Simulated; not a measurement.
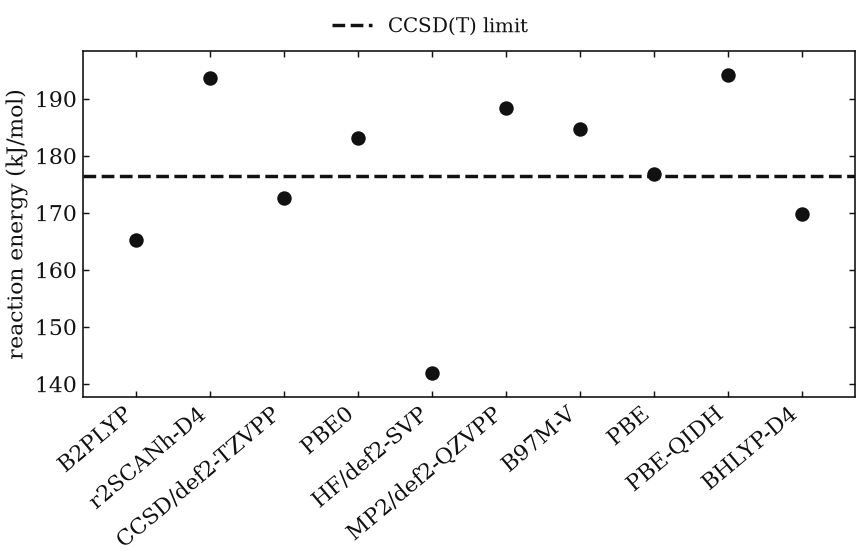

Electronic reaction energy of CH₇FGeOSi (CO[SiH](F)[GeH3]) → CH₅FOSi (CO[SiH2]F) + GeH₂ ([GeH2]) [singlet] (SMILES in brackets) at several levels (functionals in def2-TZVPP unless a basis is named), isolated molecules at PBE0-D4 triple-zeta geometries, minima by their frequencies, no zero-point or thermal terms. The line is frozen-core CCSD(T) at the basis limit (MP2 extrapolated from triple and quadruple zeta, plus CCSD(T) less MP2 in a smaller set). B2PLYP and PBE-QIDH hold a correlation term that converges slowly with the basis, so part of the distance to the limit is basis error. No dispersion term is added to B2PLYP, PBE0, PBE and PBE-QIDH. The distance of CCSD/def2-TZVPP, HF/def2-SVP and MP2/def2-QZVPP to the limit includes basis error.

### Which level comes closest to the line (CCSD(T) limit), and which misses most?

Closest PBE (176.9 kJ/mol), against 176.5 kJ/mol; farthest HF/def2-SVP (141.8 kJ/mol).

### Give the values.

```tsv
level	kJ/mol	less CCSD(T) limit
B2PLYP	165.2	−11.3
r2SCANh-D4	193.6	17.1
CCSD/def2-TZVPP	172.6	−3.9
PBE0	183.1	6.6
HF/def2-SVP	141.8	−34.7
MP2/def2-QZVPP	188.3	11.8
B97M-V	184.6	8.1
PBE	176.9	0.4
PBE-QIDH	194.2	17.7
BHLYP-D4	169.8	−6.6
CCSD(T) limit	176.5	0.0
```

Known limits of this run: no scalar relativity up to krypton; outer-core shells are correlated without core-valence functions, which makes the correlated values less sure; one conformer of each flexible molecule.
